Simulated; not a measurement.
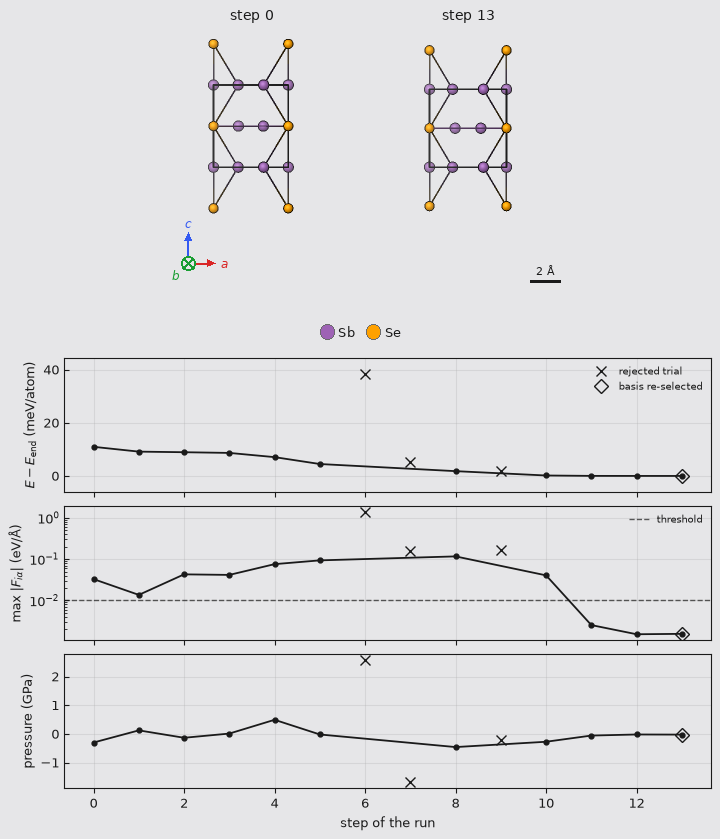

First and last geometry of a relaxation of a crystal of Sb₅Se (a generated structure, set up in P-62m), with the history of the run. The picture is a polyhedral view of the cell of the calculation, seen along the b axis.

Computed with an electronic-structure code, DFT PBE, scalar-relativistic, plane waves, PAW.

The input:
```yaml
crystal:
  lattice:
    - [5.77715189, 0.0, 0.0]
    - [-2.88857595, 5.0031603, 0.0]
    - [0.0, 0.0, 5.4982405]
  atoms:
    - { symbol: Sb, position: [0.33333333, 0.66666667, 0.5] }
    - { symbol: Sb, position: [0.0, 0.67079443, 0.0] }
    - { symbol: Sb, position: [0.67079443, 0.0, 0.0] }
    - { symbol: Sb, position: [0.32920557, 0.32920557, 0.0] }
    - { symbol: Sb, position: [0.66666667, 0.33333333, 0.5] }
    - { symbol: Se, position: [0.0, 0.0, 0.5] }
basis:
  ecutwfc: 420
kpoints:
  mp_grid: { grid: [6, 6, 8] }
hamiltonian:
  xc: pbe
scf:
  occupations: { method: gaussian, width: 0.1 }
output:
  forces: true
  stress: true
  eigenvalues: true
relax:
  adjacent_minimum: "off"
  f_tol: 0.01
  max_steps: 80
  cell: { stress_tol: 0.05 }
```

Command:
```bash
dft run input.yaml --threads 1 --pin off --max-ram 2560MiB --backend cpu --events-out ev --progress --plain --runs-dir out
```

**Did the run converge, and what did it change?**

It converged. The largest moves relative to the cell, 0.18 Å, are those of Sb2, Sb3 and Sb4. Sb3 goes along +a. Se stays in place. The volume changes by +0.5 %, with a = b 5.777 → 5.947 Å (+2.9 %), c 5.498 → 5.212 Å (−5.2 %). Near-neighbour distances that change, for instance: Sb2–Se6 3.343 → 3.157 Å, Sb1–Se6 3.335 → 3.434 Å. The space group stays P-62m (No. 189). Over 9 accepted moves (13 points after the start) the energy falls by 11.0 meV per atom. The largest force component goes from 0.033 to 0.0016 eV/Å. The pressure goes from −0.30 to −0.02 GPa. The line search rejected the trial steps at points 6, 7, 9 of the run, counted from 0. At 1 point the geometry stayed and the basis and grid were re-selected for the new cell (energy shift of less than 0.05 meV per atom at most each time). Cost: 4.8 min on 1 thread of Intel(R) Xeon(R) Platinum 8488C (Sapphire Rapids), on a shared host, peak memory 0.62 GiB.
